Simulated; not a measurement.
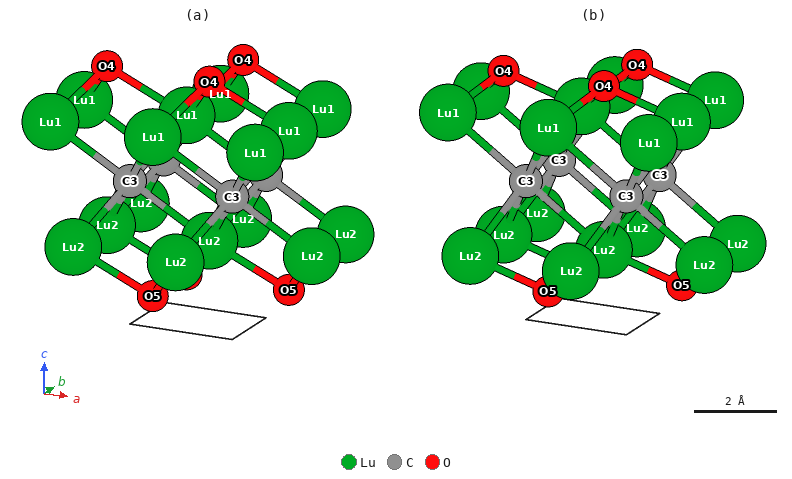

The structure of a slab of composition Lu₂CO₂ (coarse preliminary run) before (left) and after (right) a relaxation, at one scale.

A ball-and-stick model of the cell of the calculation, outlined in the plane, without the vacuum, seen slightly off an axis.

Theory: DFT PBE+D3(BJ), scalar-relativistic, plane waves, PAW.

Input
```yaml
crystal:
  lattice:
    - [3.46906, 0.0, 0.0]
    - [-1.73453, 3.0042940873, 0.0]
    - [0.0, 0.0, 34.0]
  atoms:
    - { symbol: Lu, position: [0.3333333333, 0.6666666667, 0.5411427373] }
    - { symbol: Lu, position: [0.6666666667, 0.3333333333, 0.4588572627] }
    - { symbol: C, position: [0.0, 0.0, 0.5] }
    - { symbol: O, position: [0.6666666667, 0.3333333333, 0.5747331393] }
    - { symbol: O, position: [0.3333333333, 0.6666666667, 0.4252668607] }
  periodic: [true, true, false]
basis:
  ecutwfc: 420
kpoints:
  mp_grid: { grid: [6, 6, 1] }
hamiltonian:
  xc: pbe
  dispersion: d3bj
scf:
  occupations: { method: gaussian, width: 0.1 }
output:
  forces: true
  stress: true
  eigenvalues: true
relax:
  adjacent_minimum: "off"
  f_tol: 0.05
  max_steps: 80
  cell: { stress_2d_tol: 0.02 }
```

Launched with:
```bash
dft run input.yaml --threads 4 --pin off --max-ram 10240MiB --backend cpu --events-out ev --progress --plain --runs-dir out
```

> What changed between the two?

After 6 accepted moves (8 points after the start) the energy has fallen by 1.266 eV per cell of the calculation. Largest force component: 3.7 eV/Å at the start, 0.0001 eV/Å at the end. At 2 points the geometry stayed and the basis and grid were re-selected for the new cell (energy shift of 6.5 meV per cell of the calculation at most each time). The largest moves, 0.23 Å, are those of Lu1 and Lu2. Lu1 goes along the normal (+c). Largest moves by element: Lu 0.23 Å, O 0.11 Å. C stays in place. In the plane the drawn cell goes a 3.469 → 3.405 Å (−1.8 %), b 3.469 → 3.405 Å (−1.8 %). Among the contacts that change: Lu1–Lu2 3.441 → 3.800 Å, Lu1–O4 2.306 → 2.124 Å, Lu1–C3 2.443 → 2.551 Å, Lu1–Lu1 3.469 → 3.405 Å. Among the angles between lasting bonds that change: C3–Lu1–O4 174.8° → 162.7°, O4–Lu1–O4 97.6° → 106.5°, Lu1–O4–Lu1 97.6° → 106.5°. The run took 25 s on 4 threads of Intel(R) Xeon(R) Platinum 8488C (Sapphire Rapids), with other jobs on the host, peak memory 0.83 GiB.
